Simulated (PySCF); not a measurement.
# Run report: C₅H₆F₂, geometry relaxation

C₅H₆F₂, computed with PBE0-D3(BJ)/def2-SVP geometry optimisation, gas phase (PySCF 2.14.0).

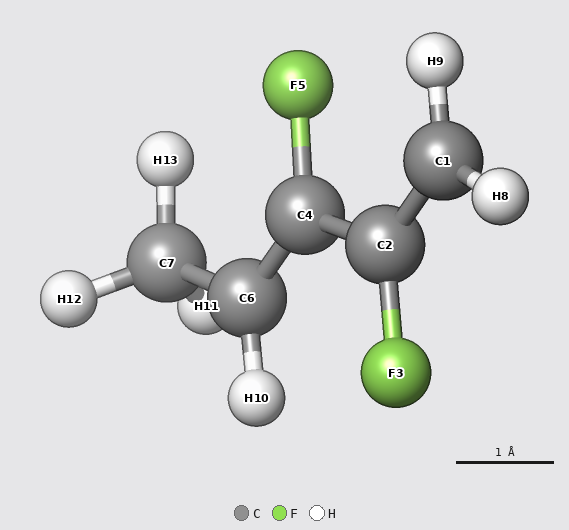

The input geometry (ball-and-stick view, seen at a tilt; atoms are numbered from 1 in the order of the input). Bond lengths as drawn: C–C 1.30 to 1.50 Å, C–F 1.36 Å and C–H 1.05 to 1.09 Å.

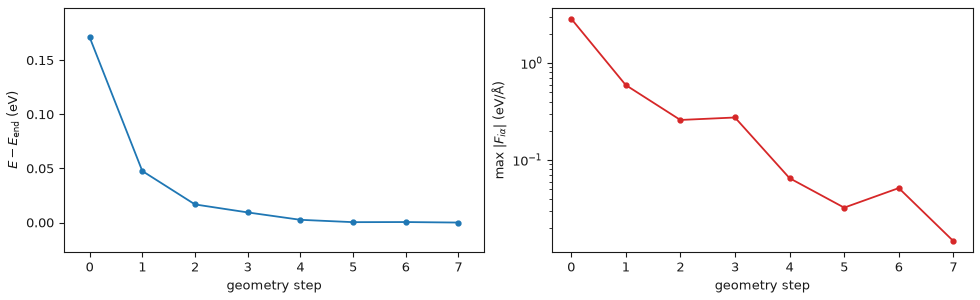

Progress of the relaxation, step by step (steps are counted from 0).

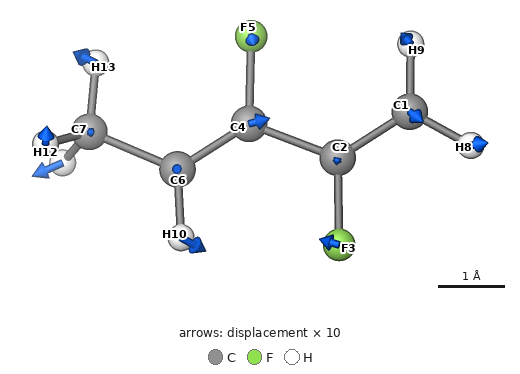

The starting structure with the displacements as blue arrows, magnified 10 times (ball-and-stick view, seen at a tilt). The two geometries are laid on each other by the best rigid fit. H11 moves most after the best rigid fit: 0.053 Å. By element the largest moves are H 0.053 Å, C 0.036 Å, F 0.035 Å. Distances before and after: C1–H9 1.049 → 1.088 Å, C4–C6 1.302 → 1.337 Å, C7–H11 1.071 → 1.102 Å, C2–C4 1.488 → 1.461 Å. Among the angles that change: C2–C1–H9 122.7° → 119.6°, C4–C6–H10 118.6° → 115.9°, C6–C7–H13 109.0° → 111.6°. The energy falls by 0.171 eV in 7 geometry steps. Largest force component: 2.9 eV/Å at the start, 0.015 eV/Å at the end. (Atoms are counted from 1 in the order of the input.)

The input that produced these results follows, with the program's output.

### The input
```
{"job": {"xc": "PBE0", "basis": "def2-SVP", "d3": "d3bj", "grid": 1, "shake": 0.01, "kind": "geom"}, "charge": 0, "multiplicity": 1}
C     -2.577610    -0.434530    -0.461420
C     -1.475820     0.282520    -0.417050
F     -1.479340     1.584060    -0.802130
C     -0.134620    -0.195400     0.014960
F     -0.184290    -1.507960     0.381640
C      0.955480     0.515520     0.064230
C      2.285850    -0.016060     0.514360
H     -3.496270     0.046470    -0.811630
H     -2.616390    -1.433650    -0.145220
H      0.910810     1.541810    -0.231800
H      3.001420     0.089380    -0.275330
H      2.640600     0.561960     1.373880
H      2.175990    -1.050990     0.785180
```

The first line tells a small driver script what to run in PySCF; the rest is the geometry in Å.

Run as:
```bash
OMP_NUM_THREADS=1 python <driver script> task.json out
```

### Output
```
step   0  E = -393.06946235  max force = 0.055761
step   1  E = -393.07400752  max force = 0.011521
step   2  E = -393.07514218  max force = 0.005033
step   3  E = -393.07541374  max force = 0.005337
step   4  E = -393.07566453  max force = 0.001265
step   5  E = -393.07574427  max force = 0.000627
step   6  E = -393.07574074  max force = 0.001000
step   7  E = -393.07575800  max force = 0.000283
optimisation converged
```

### Trajectory as extended XYZ (Å, eV, eV/Å), 8 frames, from step=0 to step=7
```
13
Properties=species:S:1:pos:R:3:forces:R:3 step=0 energy=-10695.96487
C    -2.5776   -0.4345   -0.4614   -1.1080   1.2657  -0.5520
C    -1.4758    0.2825   -0.4170    1.5545   0.9209  -0.0093
F    -1.4793    1.5841   -0.8021    0.0971  -0.8672   0.2422
C    -0.1346   -0.1954    0.0150   -2.8673  -1.4184  -0.1383
F    -0.1843   -1.5080    0.3816    0.2653   0.9131  -0.2090
C     0.9555    0.5155    0.0642    2.2711   0.0453   0.4994
C     2.2858   -0.0161    0.5144   -1.2874   0.6553   0.2697
H    -3.4963    0.0465   -0.8116    0.0692  -0.0816   0.0385
H    -2.6164   -1.4337   -0.1452    0.1234  -1.5510   0.4541
H     0.9108    1.5418   -0.2318   -0.2657   0.8091  -0.2969
H     3.0014    0.0894   -0.2753    0.8288   0.0415  -0.7435
H     2.6406    0.5620    1.3739    0.1593   0.0405   0.1893
H     2.1760   -1.0510    0.7852    0.1595  -0.7732   0.2559
13
Properties=species:S:1:pos:R:3:forces:R:3 step=1 energy=-10696.08855
C    -2.5577   -0.4739   -0.6333    0.1128  -0.4436   0.1214
C    -1.4189    0.2198   -0.5945   -0.1079  -0.1846  -0.1367
F    -1.2888    1.3549   -1.2803   -0.0528   0.2258   0.1353
C    -0.1976   -0.1711    0.0937    0.5924   0.3050   0.1380
F    -0.2688   -1.3507    0.7117   -0.1460  -0.2749  -0.0976
C     0.9429    0.5393    0.1261   -0.4617   0.0668  -0.0260
C     2.2216    0.0595    0.7063    0.1201  -0.0664  -0.1665
H    -3.4067   -0.0989   -1.1999   -0.0781   0.0109  -0.0822
H    -2.6126   -1.4611   -0.1524   -0.0345   0.4323   0.0080
H     0.8912    1.5414   -0.3099    0.0801  -0.1253  -0.1534
H     3.0190    0.1423   -0.0584   -0.0610  -0.0349   0.1876
H     2.5413    0.6643    1.5693    0.0015   0.0339   0.0322
H     2.1458   -0.9915    1.0185    0.0352   0.0548   0.0399
13
Properties=species:S:1:pos:R:3:forces:R:3 step=2 energy=-10696.11943
C    -2.5510   -0.4859   -0.6275   -0.0058  -0.0103  -0.0325
C    -1.4220    0.2244   -0.6090    0.0011   0.2356   0.0678
F    -1.3492    1.4357   -1.1649   -0.0536  -0.0231  -0.1314
C    -0.1714   -0.1840    0.0222   -0.0576  -0.1107  -0.1626
F    -0.2726   -1.4120    0.5429    0.2588  -0.0138   0.2306
C     0.9664    0.5217    0.0686   -0.1617  -0.1100   0.0948
C     2.2160    0.0696    0.7376    0.0588  -0.0592  -0.1650
H    -3.4345   -0.1139   -1.1477    0.0012   0.0548   0.0649
H    -2.5901   -1.4462   -0.1142    0.0367  -0.0015  -0.1077
H     0.9487    1.4912   -0.4346   -0.0477   0.0292   0.0817
H     3.0576    0.0910    0.0248    0.0191  -0.0198   0.0490
H     2.4946    0.7346    1.5718   -0.0438   0.0284  -0.0070
H     2.1180   -0.9521    1.1270   -0.0056   0.0005   0.0173
13
Properties=species:S:1:pos:R:3:forces:R:3 step=3 energy=-10696.12682
C    -2.5581   -0.4747   -0.6375    0.0097   0.0218  -0.0087
C    -1.4168    0.2140   -0.6023   -0.1160  -0.1365   0.1112
F    -1.3407    1.4273   -1.1552    0.1054  -0.0538   0.0013
C    -0.1690   -0.2177    0.0276    0.1522   0.0681  -0.0354
F    -0.2094   -1.4328    0.5897   -0.2744   0.0968  -0.0937
C     0.9545    0.5054    0.0650    0.0977   0.0483   0.0058
C     2.2146    0.0750    0.7298    0.0065  -0.0077  -0.0570
H    -3.4352   -0.0598   -1.1363    0.0102  -0.0058   0.0333
H    -2.6154   -1.4486   -0.1580    0.0162  -0.0825  -0.0148
H     0.9167    1.4732   -0.4393    0.0022   0.0338   0.0583
H     3.0599    0.1010    0.0234    0.0130   0.0003  -0.0075
H     2.4776    0.7546    1.5574   -0.0124   0.0126  -0.0020
H     2.1320   -0.9428    1.1326   -0.0104   0.0045   0.0093
13
Properties=species:S:1:pos:R:3:forces:R:3 step=4 energy=-10696.13364
C    -2.5539   -0.4824   -0.6338   -0.0081   0.0314  -0.0220
C    -1.4220    0.2216   -0.6016    0.0607  -0.0184  -0.0418
F    -1.3344    1.4201   -1.1831   -0.0521   0.0230   0.0479
C    -0.1741   -0.1976    0.0315   -0.0219   0.0082   0.0650
F    -0.2617   -1.4015    0.6089    0.0449  -0.0374  -0.0354
C     0.9575    0.5140    0.0751    0.0035  -0.0047  -0.0427
C     2.2203    0.0682    0.7222   -0.0181  -0.0025   0.0286
H    -3.4396   -0.0755   -1.1221   -0.0004  -0.0194  -0.0306
H    -2.5895   -1.4685   -0.1743   -0.0081   0.0235   0.0435
H     0.9225    1.4929   -0.4076    0.0055  -0.0055  -0.0242
H     3.0623    0.0994    0.0114   -0.0174   0.0023  -0.0079
H     2.4889    0.7375    1.5565    0.0141  -0.0024   0.0071
H     2.1343   -0.9539    1.1137   -0.0029   0.0017   0.0125
13
Properties=species:S:1:pos:R:3:forces:R:3 step=5 energy=-10696.13581
C    -2.5525   -0.4820   -0.6343    0.0042  -0.0302   0.0096
C    -1.4213    0.2228   -0.5995   -0.0187   0.0219  -0.0150
F    -1.3471    1.4301   -1.1642    0.0171   0.0136   0.0075
C    -0.1704   -0.1962    0.0280   -0.0323   0.0039  -0.0242
F    -0.2482   -1.4093    0.5875    0.0196   0.0001   0.0068
C     0.9602    0.5170    0.0691   -0.0095  -0.0306   0.0065
C     2.2167    0.0675    0.7258    0.0190   0.0080  -0.0068
H    -3.4383   -0.0829   -1.1289    0.0056   0.0092   0.0016
H    -2.5885   -1.4632   -0.1643    0.0003  -0.0025  -0.0041
H     0.9297    1.4928   -0.4205   -0.0084   0.0051   0.0182
H     3.0602    0.0865    0.0165    0.0020  -0.0048   0.0007
H     2.4888    0.7414    1.5555    0.0039   0.0020  -0.0031
H     2.1213   -0.9504    1.1262   -0.0028   0.0045   0.0023
13
Properties=species:S:1:pos:R:3:forces:R:3 step=6 energy=-10696.13572
C    -2.5541   -0.4813   -0.6369   -0.0077   0.0334  -0.0227
C    -1.4230    0.2235   -0.5981    0.0271  -0.0129   0.0318
F    -1.3416    1.4356   -1.1519   -0.0340  -0.0196  -0.0059
C    -0.1742   -0.2022    0.0287    0.0514  -0.0244   0.0052
F    -0.2496   -1.4175    0.5839   -0.0179   0.0021   0.0007
C     0.9575    0.5090    0.0714    0.0098   0.0393  -0.0146
C     2.2196    0.0699    0.7251   -0.0207  -0.0211  -0.0028
H    -3.4374   -0.0765   -1.1313   -0.0093  -0.0029   0.0071
H    -2.5930   -1.4640   -0.1702    0.0085  -0.0032  -0.0112
H     0.9232    1.4846   -0.4183   -0.0045   0.0156   0.0201
H     3.0600    0.0873    0.0121   -0.0015  -0.0051  -0.0044
H     2.4927    0.7510    1.5486   -0.0026   0.0024  -0.0068
H     2.1304   -0.9452    1.1337    0.0013  -0.0036   0.0035
13
Properties=species:S:1:pos:R:3:forces:R:3 step=7 energy=-10696.13619
C    -2.5528   -0.4826   -0.6369   -0.0021   0.0096  -0.0077
C    -1.4230    0.2241   -0.5964    0.0052  -0.0060   0.0114
F    -1.3475    1.4365   -1.1500   -0.0067  -0.0038   0.0055
C    -0.1724   -0.1993    0.0287    0.0124  -0.0058  -0.0061
F    -0.2469   -1.4143    0.5846   -0.0078   0.0002  -0.0060
C     0.9584    0.5134    0.0709    0.0073   0.0078  -0.0034
C     2.2185    0.0680    0.7238   -0.0059  -0.0012   0.0031
H    -3.4379   -0.0780   -1.1283   -0.0032  -0.0027   0.0026
H    -2.5885   -1.4674   -0.1747    0.0026  -0.0031  -0.0048
H     0.9245    1.4908   -0.4152   -0.0040   0.0083   0.0146
H     3.0589    0.0810    0.0107   -0.0006  -0.0041  -0.0051
H     2.4949    0.7483    1.5468    0.0030   0.0012  -0.0047
H     2.1245   -0.9464    1.1329   -0.0003  -0.0005   0.0005
```

### Key numbers

| quantity | value |
| --- | --- |
| outcome | converged |
| total energy | −393.075758 hartree |
| dipole moment | 0.73 D |
| point group | C1 |
| hardware | 1 CPU thread, shared host |
| wall time | 50 s |
| peak memory | 0.53 GiB |

Hardware: one thread of Arm Neoverse V1. The machine was shared with other jobs.
